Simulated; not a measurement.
## LiMgBr3 (model cell, started as cubic perovskite with Mg in the octahedra): a soft mode frozen in

Which phase does LiMgBr3 (model cell, started as cubic perovskite with Mg in the octahedra) fall into along its unstable mode, and how much energy does it gain?

Calculated with an electronic-structure code; DFT PBEsol, scalar-relativistic, plane waves, PAW; PAW set soft_1.

The structure was built from a prototype and need not be the compound's stable phase.

## (1) The starting structure

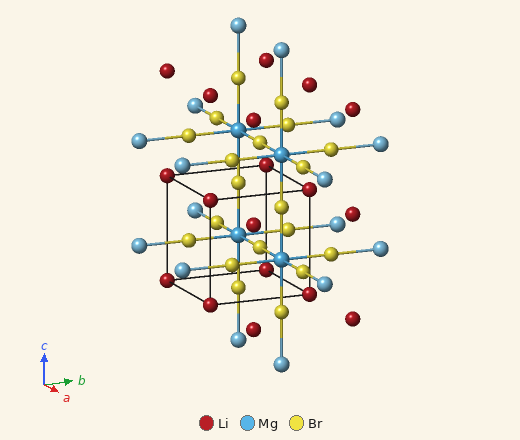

The cell as given, slightly off an axis (lithium red, magnesium blue, bromine yellow). 2×1×2 cells are drawn. Some periodic images of atoms are drawn too.

## (2) Phonons on a q mesh

The cell comes from relaxations at this level that are not shown. Stability and thermal properties need the whole zone. Linear response on a 2×2×2 q mesh gives force constants as far as a supercell of that size would, and the tensors from the zone-centre run are typed in so that the long-range dipole term is interpolated apart.

The input, input.yaml:

```yaml
crystal:
  lattice:
    - [5.2123358958, 0.0, 0.0]
    - [0.0, 5.2123358958, 0.0]
    - [0.0, 0.0, 5.2123358958]
  atoms:
    - { symbol: Li, position: [0.0, 0.0, 0.0] }
    - { symbol: Mg, position: [0.5, 0.5, 0.5] }
    - { symbol: Br, position: [0.5, 0.5, 0.0] }
    - { symbol: Br, position: [0.5, 0.0, 0.5] }
    - { symbol: Br, position: [0.0, 0.5, 0.5] }
kpoints:
  mp_grid: { grid: [6, 6, 6] }
hamiltonian:
  xc: pbesol
  pseudopotentials: { kind: paw, paw: { folder: soft_1 }, xc_functional: pbe }
scf:
  occupations: { method: fixed }
output:
  eigenvalues: true
phonons:
  method: dfpt
  qmesh: [2, 2, 2]
  temperatures: { t_max: 1000, t_step: 50 }
  qpath:
    path:
      - [[0.0, 0.0, 0.0], [0.0, 0.5, 0.0], [0.5, 0.5, 0.0], [0.0, 0.0, 0.0], [0.5, 0.5, 0.5], [0.0, 0.5, 0.0]]
      - [[0.5, 0.5, 0.5], [0.5, 0.5, 0.0]]
    npoints: 10
  non_analytic_term:
    high_frequency_dielectric_tensor: [[3.3007, 0.0, 0.0], [0.0, 3.3007, 0.0], [0.0, 0.0, 3.3007]]
    born_effective_charges:
      - { species: Li, tensor: [[1.4392, 0.0, 0.0], [0.0, 1.4392, 0.0], [0.0, 0.0, 1.4392]] }
      - { species: Mg, tensor: [[2.3693, 0.0, 0.0], [0.0, 2.3693, 0.0], [0.0, 0.0, 2.3693]] }
      - { species: Br, tensor: [[-0.8839, 0.0, 0.0], [0.0, -0.8839, 0.0], [0.0, 0.0, -2.0407]] }
      - { species: Br, tensor: [[-0.8839, 0.0, 0.0], [0.0, -2.0407, 0.0], [0.0, 0.0, -0.8839]] }
      - { species: Br, tensor: [[-2.0407, 0.0, 0.0], [0.0, -0.8839, 0.0], [0.0, 0.0, -0.8839]] }
    source: "zone-centre run at this cell"
```

Run with:

```console
$ dft run input.yaml --threads 8 --pin off --max-ram 16384MiB --backend cpu --events-out ev --progress --plain --runs-dir out
```

Numbers of over 12 decimals in the logs are rounded to 6 here.

The program printed:

```text
Engine: dft, aarch64-unknown-linux-gnu
Pseudopotentials: kind: paw
Pseudopotential: Li, paw, valence charge 3, recommended cutoff 420 eV (normal), soft_1/Li.paw
Pseudopotential: Mg, paw, valence charge 10, recommended cutoff 420 eV (normal), soft_1/Mg.paw
Pseudopotential: Br, paw, valence charge 7, recommended cutoff 420 eV (normal), soft_1/Br.paw
Functional definition: PBEsol
  exchange = pbesol_x
  correlation = pbesol_c
Crystal: 5 atoms, lattice volume = 141.611 Å³
Basis set: ecut = 420 eV, 2777 PW (Γ), exchange–correlation on 72×72×72 points (8 copies of the dense FFT grid, shifted against one another)
Bands: 22, of which v1, the nominal top of the filled ones, is band 17 counted from 1 (16 counted from 0)
Symmetry: 48 space group operations
k-points: 20 of 216
Non-local potential: Li, projectors of the file, l = 0: 3, l = 1: 2, l = 2: 1
Non-local potential: Mg, projectors of the file, l = 0: 3, l = 1: 2, l = 2: 1
Non-local potential: Br, projectors of the file, l = 0: 2, l = 1: 2, l = 2: 2
PAW form: soft (Blöchl's): semilocal exchange-correlation on the pseudo side does not see the compensation charge
PAW frozen core: Mg, regenerated for the run's functional, and the local potential with it (the file was generated under x = pbe(κ = 0.804, μ = 0.219515), c = pbe(β = 0.066725))
PAW frozen core: Br, regenerated for the run's functional, and the local potential with it (the file was generated under x = pbe(κ = 0.804, μ = 0.219515), c = pbe(β = 0.066725))
PAW one-centre angular grid: Li, 110 points (default); XC on 64 Gauss nodes
PAW one-centre angular grid: Mg, 110 points (default); XC on 64 Gauss nodes
PAW one-centre angular grid: Br, 110 points (default); XC on 64 Gauss nodes
Initial density: superposition of atomic densities (chi_scale 0.1, normalization cell, long waves kept (reshape's long-wave potential 0.01 eV rms))
Initial wavefunctions: pseudopotential atomic-orbital guess
Functional: x = pbesol(κ = 0.804, μ = 0.123457), c = pbesol(β = 0.046)
SCF iter   1: F=—  HF=-10331.144700 eV  |F-HF|=—  |Δ(HF+E_count)|=         —  Δρ=3.53e-2  dr2=1.38e0  ethr=3.10e-3  ⟨swp⟩=4.5  Hψ=1973  notcnv=0  defer=49
preconditioner: auto → Resta (q_TF=auto, 2.151 Å⁻¹)  ε∞=3.2  [insulator: Δε(μ)=1.745 eV  Ē_g=10.312 eV  n_scr=26 (ndim 8)  ℏωp=15.3 eV  f_vac=0.000  ε∞_Penn≈3.2]
SCF iter   2: F=—  HF=-10330.762296 eV  |F-HF|=—  |Δ(HF+E_count)|=   3.82e-1  Δρ=1.62e-2  dr2=3.75e-1  ethr=3.10e-3  ⟨swp⟩=2.4  Hψ=963  notcnv=0  defer=40
SCF iter   3: F=—  HF=-10330.696483 eV  |F-HF|=—  |Δ(HF+E_count)|=   6.58e-2  Δρ=2.43e-3  dr2=1.69e-2  ethr=1.10e-3  ⟨swp⟩=2.5  Hψ=790  notcnv=0  defer=47
SCF iter   4: F=—  HF=-10330.700297 eV  |F-HF|=—  |Δ(HF+E_count)|=   3.81e-3  Δρ=6.17e-4  dr2=1.23e-3  ethr=4.96e-5  ⟨swp⟩=2.5  Hψ=791  notcnv=0  defer=56
SCF iter   5: F=—  HF=-10330.700961 eV  |F-HF|=—  |Δ(HF+E_count)|=   6.63e-4  Δρ=1.41e-4  dr2=3.71e-5  ethr=3.61e-6  ⟨swp⟩=2.0  Hψ=619  notcnv=0  defer=56
SCF iter   6: F=—  HF=-10330.700964 eV  |F-HF|=—  |Δ(HF+E_count)|=   3.26e-6  Δρ=2.86e-5  dr2=1.38e-6  ethr=1.09e-7  ⟨swp⟩=2.6  Hψ=740  notcnv=0  defer=38
SCF iter   7: F=—  HF=-10330.700962 eV  |F-HF|=—  |Δ(HF+E_count)|=   2.27e-6  Δρ=6.10e-6  dr2=7.40e-8  ethr=4.07e-9  ⟨swp⟩=2.0  Hψ=735  notcnv=0  defer=25
SCF iter   8: F=—  HF=-10330.700962 eV  |F-HF|=—  |Δ(HF+E_count)|=   1.23e-7  Δρ=1.14e-6  dr2=2.25e-9  ethr=2.18e-10  ⟨swp⟩=2.4  Hψ=668  notcnv=0  defer=25
SCF iter   9: F=—  HF=-10330.700962 eV  |F-HF|=—  |Δ(HF+E_count)|=   4.06e-9  Δρ=2.41e-7  dr2=1.23e-10  ethr=6.61e-12  ⟨swp⟩=2.0  Hψ=707  notcnv=0  defer=25
SCF iter  10: F=-10330.700962 eV  HF=-10330.700962 eV  |F-HF|=7.28e-12  |Δ(HF+E_count)|=  2.00e-10  Δρ=6.06e-8  dr2=5.29e-12  ethr=1.00e-12  ⟨swp⟩=12.4  Hψ=2765  notcnv=0
SCF 1 converged in 10 iterations: F = -10330.700962 eV  dr2 = 5.29e-12
  greatest PAW one-centre occupation: 1.000 electrons in one spin orbital (limit 2), on the Mg atom at site 1 (counted from 0), in its partial waves of l = 0
NSCF: frozen V_eff on 20 k-points
NSCF: frozen V_eff on 64 k-points
DFPT response loops at q = (0, 0, 0) (fractional): preconditioner auto → none (the input reference at scf.mixing.eps_inf says where Resta's filter doesn't serve); β = 0.50; Broyden in place of MSR1
NSCF: frozen V_eff on 128 k-points
DFPT response loops at q = (0, 0, -0.5) (fractional): preconditioner auto → Resta (q_TF=auto, 2.151 Å⁻¹)  ε∞=4.6 (no band partly filled); β = 1.00, the filter's whole step (`scf.mixing.beta` (0.50) is not read by the response loops at its default; to damp them type it under 1.00, their step now; it binds the ground state too); Broyden in place of MSR1
NSCF: frozen V_eff on 128 k-points
DFPT response loops at q = (0, -0.5, -0.5) (fractional): mixed as the last ones told, above
NSCF: frozen V_eff on 128 k-points
DFPT response loops at q = (-0.5, -0.5, -0.5) (fractional): mixed as the last ones told, above
SCF converged after 10 iterations
Free energy (F): -10330.700962 eV
Harris-Foulkes:  -10330.700962 eV  (|F-HF|=7.28e-12)
Internal energy: -10330.700962 eV  (E = F + TS)
E sigma→0 (E₀):  -10330.700962 eV
Fermi energy:    1.967920 eV
--- Per-component energies (eV) ---
  E_band       = -537.013082
  E_kinetic    = 482.866353
  E_local      = -2981.069457  (includes V_loc(G=0)·N_el)
  E_nonlocal   = 331.303442
  E_hartree    = 1039.947882
  E_xc         = -621.077320
  E_vxc        = -374.197205  (∫ρ·V_xc dr)
  E_paw        = -7119.633098  (= ΣΔE_a)
  E_vpaw       = -75.812063  (= ΣTr[D̂ρ^β])
  E_aug_tail   = 0.000104  (compensation charges beyond the density's cutoff)
  E_ewald      = -1463.374543
  E_core_change = 0.335675  (= ΣΔE_core)
  E_smearing   = -0.000000  (= −TS)
  E_closure    = 0.000000  (closes the sum)
  Σ components = -10330.700962   (vs F -10330.700962, Δ=0.00e0)
--- Band table (eV; the first three rows and the last of 20) ---
  k-point 0: bands = [... 13 lower, 1.0803, 1.3781, 1.3781, 1.3781, 4.8368, 4.9424, 8.8370, 8.8370, ... 1 higher]
  k-point 1: bands = [... 13 lower, 0.9964, 1.0148, 1.3204, 1.3204, 5.1802, 5.3989, 8.4507, 8.8617, ... 1 higher]
  k-point 2: bands = [... 13 lower, 0.7002, 0.8906, 1.2907, 1.2907, 5.8879, 6.4824, 7.6796, 8.7094, ... 1 higher]
  k-point 19: bands = [... 13 lower, 0.7915, 1.9679, 1.9679, 1.9679, 5.5787, 7.7993, 7.7993, 7.7993, ... 1 higher]
--- Phonons (Γ-DFPT): 4 representative perturbations + reference (Σ response iterations 12) ---
  ASR residual: 1.990e-4 → 0.000e0 eV/Å²; symmetrization residual: 6.076e-7 eV/Å²
  ASR residual per site (eV/Å²): 1.56e-5 1.99e-4 4.39e-5 4.39e-5 4.39e-5
  Γ frequencies (cm⁻¹): -175.82 -175.82 -175.82 -9.94 -9.94 -9.94 0.00 0.00 0.00 83.42 83.42 83.42 238.14 238.14 238.14
--- Phonons (arbitrary-q DFPT): 4 irreducible q on the 2×2×2 mesh ---
  q = [0.0000, 0.0000, 0.0000] (star 1, of the zone-centre solve; hermiticity 1.82e-7, symmetrization 5.26e-12): -175.82 -175.82 -175.82 -9.94 -9.94 -9.94 0.00 0.00 0.00 83.42 83.42 83.42 238.14 238.14 238.14
  q = [0.0000, 0.0000, -0.5000] (star 3, 9 solved perturbations in 504 linear systems a pass and spin channel, the states on 64 of 216 k-point pairs; hermiticity 1.61e-7, symmetrization 2.75e-8): -167.05 -167.05 -19.41 -19.41 15.59 48.75 48.75 59.11 59.60 84.36 84.36 186.55 237.76 237.76 258.32
  q = [0.0000, -0.5000, -0.5000] (star 3, 9 solved perturbations in 504 linear systems a pass and spin channel, the states on 64 of 216 k-point pairs; hermiticity 3.40e-7, symmetrization 1.13e-7): -155.46 -151.19 -151.19 -66.53 35.11 35.11 66.48 66.48 79.92 91.32 124.79 184.36 237.50 270.57 270.57
  q = [-0.5000, -0.5000, -0.5000] (star 1, 4 solved perturbations in 184 linear systems a pass and spin channel, the states on 64 of 216 k-point pairs; hermiticity 1.23e-6, symmetrization 6.14e-7): -172.71 -172.71 -172.71 -66.57 -66.57 -66.57 89.67 89.67 89.67 123.17 123.17 195.93 271.69 271.69 271.69
  sum rule: each row above includes the acoustic sum rule's correction from the zone centre's row sums; it moved no ω² by more than (1.49 cm⁻¹)²
  mesh force constants: q→R imaginary residual 3.49e-18; ASR residual 1.990e-4 → 0.000e0 eV/Å²; symmetrization residual 7.994e-15 eV/Å²
  interpolated dispersion: 63 rows × 15 modes
  density of states and harmonic sums: on the 12×12×12 q-mesh, interpolated from the force constants of a 2×2×2 supercell (with the dipole–dipole term of supplied tensors)
  largest difference from the sums on the solved wave vectors: F 7.23e-2 eV, S 9.60e-5 and C_V 3.20e-5 eV/K
  zero-point energy: 0.084503 eV/cell   skipped modes (ω ≤ 0): 435, of them read as no rigid motion or as one in doubt: 432 (5.149e0 modes/cell left out, lowest -175.82 cm⁻¹)   left out of the sums: 3.43e-1 of the cell's modes: C_V's classical limit lies that fraction below 3 k_B per atom; for a crystal, a wire or a layer, F and S can be off by more, and a phonons.interpolated_qmesh denser along its periods is the remedy for the sampling
```

Elapsed: 41 s, on 8 threads of Arm Neoverse V2, shared host; peak memory 0.9 GiB; 5.1 min of CPU time.

Numbers from this step:

```yaml
gap_on_the_k_mesh: 2.869 eV
volume_per_atom: 28.32 Å³
sum_rule_residual_before_enforcement: 1.99e-4 eV/Å²
lowest_frequency_on_the_path: -175.8 cm⁻¹
point_group: m-3m
highest_frequency_on_the_path_or_at_a_solved_wavevector: 307.6 cm⁻¹
highest_optical_mode_at_the_zone_centre_no_lo_to_term: 238.1 cm⁻¹
lowest_optical_zone_centre_mode: -175.8 cm⁻¹
lowest_mode_on_the_q_mesh_acoustic_modes_at_gamma_apart: -175.8 cm⁻¹
```

Frequencies (cm⁻¹) solved at each irreducible wavevector; negative means imaginary. Frequencies by wavevector, by row:

```
q in reciprocal lattice units  star  mode 1  mode 2  mode 3  mode 4  mode 13  mode 14  mode 15
                        0 0 0     1  -175.8  -175.8  -175.8    -9.9    238.1    238.1    238.1
                     0 0 -0.5     3  -167.1  -167.1   -19.4   -19.4    237.8    237.8    258.3
                  0 -0.5 -0.5     3  -155.5  -151.2  -151.2   -66.5    237.5    270.6    270.6
               -0.5 -0.5 -0.5     1  -172.7  -172.7  -172.7   -66.6    271.7    271.7    271.7
```

Interpolated from a 2×2×2 q mesh, with the LO-TO term (at Γ the limit along the path; where Γ stands inside the path, tables give the limit on arrival). Phonon branches along the path, in cm⁻¹:

```
    point  branch 1  branch 2  branch 3  branch 4  branch 12  branch 13  branch 14  branch 15
        Γ      -176      -176       -88       -10         96        238        238        308
        X      -167      -167       -19       -19        187        238        238        258
        M      -156      -151      -151       -66        184        238        271        271
        Γ      -176      -176       -88       -10         96        238        238        308
        R      -173      -173      -173       -67        196        272        272        272
        X      -167      -167       -19       -19        187        238        238        258
jump to R      -173      -173      -173       -67        196        272        272        272
        M      -156      -151      -151       -66        184        238        271        271
```

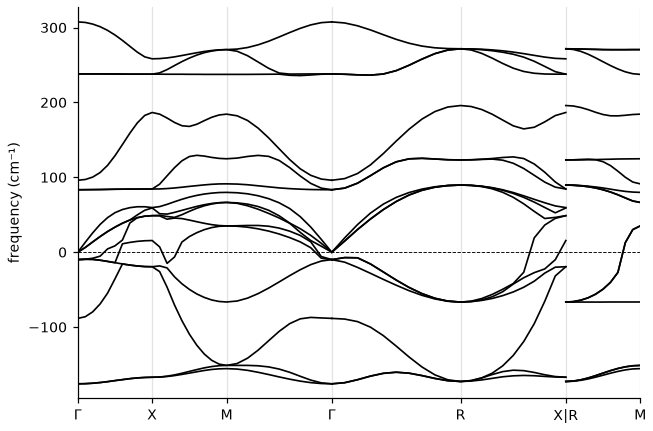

Phonon branches along the path.

Symmetry leaves 4 wavevectors to solve. The lowest mode among them, the acoustic zeros apart, lies at Γ and is imaginary, 175.8i cm⁻¹, so the energy falls along it.

## (3) The mode frozen in, largest atomic shift 0 Å

The mode followed lies at Γ with frequency 175.8i cm⁻¹ and is 3-fold degenerate, the softest among the wavevectors solved. At small amplitude the distorted cell has space group no. 160 by a symmetry search on the positions. The undistorted cell that holds it gives the zero of energy on the same k mesh.

input.yaml, the sections that differ from step 2:

```yaml
scf:
  occupations: { method: gaussian, width: 0.02 }
output:
  forces: true
  stress: true
  eigenvalues: true
# crystal, kpoints, hamiltonian: as in step 2
# phonons: removed
```

The program printed:

```text
[...]
Crystal: 5 atoms, lattice volume = 141.611 Å³
Basis set: ecut = 420 eV, 2777 PW (Γ), exchange–correlation on 72×72×72 points (8 copies of the dense FFT grid, shifted against one another)
Bands: 22, of which v1, the nominal top of the filled ones, is band 17 counted from 1 (16 counted from 0)
Symmetry: 48 space group operations
[...]
k-points: 20 of 216
[...]
P = ⅓ Tr σ = 0.0038 GPa (0.038 kbar)
--- Band table (eV; the first three rows and the last of 20) ---
  k-point 0: bands = [... 13 lower, 1.0805, 1.3783, 1.3783, 1.3783, 4.8369, 4.9426, 8.8371, 8.8371]
  k-point 1: bands = [... 13 lower, 0.9966, 1.0149, 1.3206, 1.3206, 5.1803, 5.3991, 8.4509, 8.8618]
  k-point 2: bands = [... 13 lower, 0.7003, 0.8907, 1.2909, 1.2909, 5.8881, 6.4826, 7.6798, 8.7094]
  k-point 19: bands = [... 13 lower, 0.7917, 1.9681, 1.9681, 1.9681, 5.5788, 7.7995, 7.7995, 7.7995]
[key lines of the parts left out:]
SCF converged after 7 iterations
Free energy (F): -10330.700962 eV
Fermi energy:    3.402563 eV
```

Elapsed: 0.59 s, on 8 threads; peak memory 0.48 GiB; 3.4 s of CPU time.

Numbers from this step:

| Property | Result |
| --- | --- |
| pressure | 0.003777 GPa |
| energy from the undistorted cell | 0 meV/atom |

At this level the gap is 2.87 eV on the k-mesh of the self-consistent run, which can miss the band edges.

## (4) The mode frozen in, largest atomic shift 0.6 Å

The atoms are moved along the unstable eigenvector, the largest shift by 0.6 Å, with the cell fixed.

input.yaml, the sections that differ from step 3:

```yaml
crystal:
  lattice:
    - [5.2123358958, 0.0, 0.0]
    - [0.0, 5.2123358958, 0.0]
    - [0.0, 0.0, 5.2123358958]
  atoms:
    - { symbol: Li, position: [0.0664596773, -0.0664596773, -0.0664596773] }
    - { symbol: Mg, position: [0.5010721328, 0.4989278672, 0.4989278672] }
    - { symbol: Br, position: [0.4969395002, 0.5030604998, -2.25772e-05] }
    - { symbol: Br, position: [0.4969395002, -2.25772e-05, 0.5030604998] }
    - { symbol: Br, position: [2.25772e-05, 0.5030604998, 0.5030604998] }
# kpoints, hamiltonian, scf, output: as in step 3
```

The program printed:

```text
[...]
Crystal: 5 atoms, lattice volume = 141.611 Å³
Basis set: ecut = 420 eV, 2777 PW (Γ), exchange–correlation on 72×72×72 points (8 copies of the dense FFT grid, shifted against one another)
Bands: 22, of which v1, the nominal top of the filled ones, is band 17 counted from 1 (16 counted from 0)
Symmetry: 6 space group operations
[...]
k-points: 32 of 216 (time reversal used)
[...]
P = ⅓ Tr σ = 0.0904 GPa (0.904 kbar)
--- Band table (eV; the first three rows and the last of 32) ---
  k-point 0: bands = [... 13 lower, 1.0415, 1.2871, 1.3280, 1.3280, 4.7707, 5.1095, 8.4709, 8.4775]
  k-point 1: bands = [... 13 lower, 0.9516, 0.9583, 1.2521, 1.2606, 5.2155, 5.4571, 8.3068, 8.6248]
  k-point 2: bands = [... 13 lower, 0.6698, 0.8090, 1.2201, 1.2203, 6.0063, 6.4483, 7.7726, 8.7393]
  k-point 31: bands = [... 13 lower, 0.7249, 1.8794, 1.8794, 1.9289, 5.7744, 7.6143, 7.7458, 7.7458]
[key lines of the parts left out:]
SCF converged after 8 iterations
Free energy (F): -10330.841550 eV
Fermi energy:    3.349788 eV
```

It took 1.2 s on 8 threads; peak memory 0.45 GiB.

This step gave:

```yaml
pressure: 0.09040 GPa
gap_on_the_k_mesh: 2.842 eV
energy_from_the_undistorted_cell: -28.12 meV/atom
```

The energy, extrapolated to zero smearing, is -28.12 meV/atom against the undistorted cell.

The run ends at a pressure of 0.09 GPa, with forces up to 0.42 eV/Å.

## (5) Energy along the mode, all amplitudes (two of the runs are shown above)

An imaginary frequency means negative curvature, so the energy should fall and then rise again as anharmonic terms take over.

Numbers from this step:

```
depth at the lowest point sampled  : 28.12 meV/atom
largest atomic shift at that point : 0.6 Å
```

Table of energy from the parent by largest atomic shift:

```csv
largest atomic shift (Å),energy from the parent (meV/atom)
0.000,0
0.040,-0.132
0.080,-0.53
0.140,-1.62
0.220,-3.98
0.320,-8.35
0.450,-16.3
0.600,-28.1
```

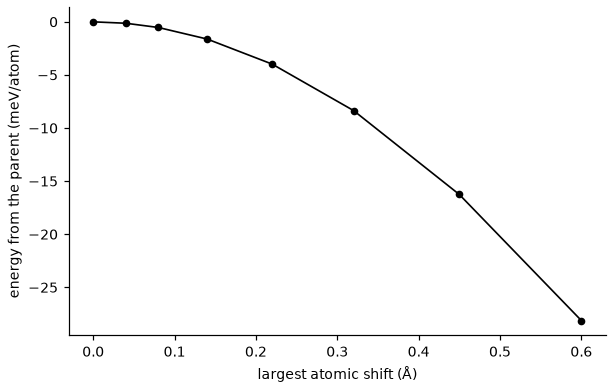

Energy from the parent against largest atomic shift.

Displacement at unit largest shift by atom:

```csv
atom,x (Å),y (Å),z (Å),size
Li1,0.577,-0.577,-0.577,0.999
Mg2,0.009,-0.009,-0.009,0.016
Br3,-0.027,0.027,0.000,0.038
Br4,-0.027,0.000,0.027,0.038
Br5,0.000,0.027,0.027,0.038
```

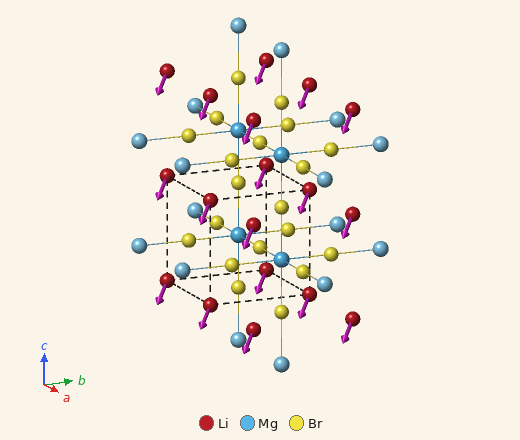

Displacement at unit largest shift as arrows, the longest 0.999 Å. 2×1×2 cells are drawn. Some periodic images of atoms are drawn too.

The lowest of the steps tried is the last one, at 0.6 Å, 28.1 meV/atom below the parent; the bottom of the well need not coincide with a step.

(Part 1 of 3 ends here.)

[Logs are printed without paths, hosts, clocks, repeated set-up lines and the standing remarks that a program may print on its own settings, such as how far it seeks lower states.]

[Hosts, paths, dates, database ids (printed as entryN), source tags and the programs' standing remarks are cut or masked in the printed files.]
